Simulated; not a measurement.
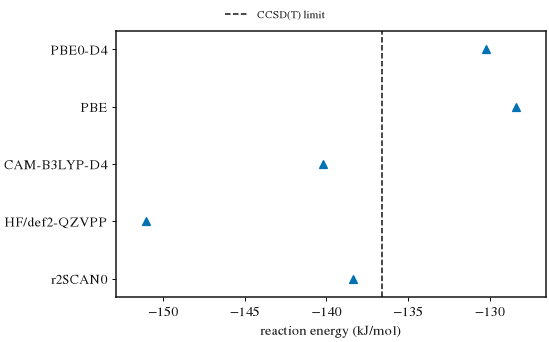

Electronic reaction energy of C₃H₉AlO (CO[CH](C)[AlH2]) + CH₆N₂ (NCN) → CH₇AlN₂ (NC[NH][AlH2]) + C₃H₈O (CCOC) (SMILES in brackets) at several levels (functionals in def2-TZVPP unless a basis is named), isolated molecules at PBE0-D4 triple-zeta geometries, minima by their frequencies, no zero-point or thermal terms. The line is frozen-core CCSD(T) at the basis limit (MP2 extrapolated from triple and quadruple zeta, plus CCSD(T) less MP2 in a smaller set). No dispersion term is added to PBE and r2SCAN0.

### What range do the values span, the line included?

From −151.1 kJ/mol (HF/def2-QZVPP) to −128.4 kJ/mol (PBE).

### Give the values.

| level | kJ/mol | less CCSD(T) limit |
| --- | --- | --- |
| PBE0-D4 | −130.2 | 6.4 |
| PBE | −128.4 | 8.2 |
| CAM-B3LYP-D4 | −140.2 | −3.6 |
| HF/def2-QZVPP | −151.1 | −14.5 |
| r2SCAN0 | −138.3 | −1.7 |
| CCSD(T) limit | −136.6 | 0.0 |

Caveats: one conformer of each flexible molecule.
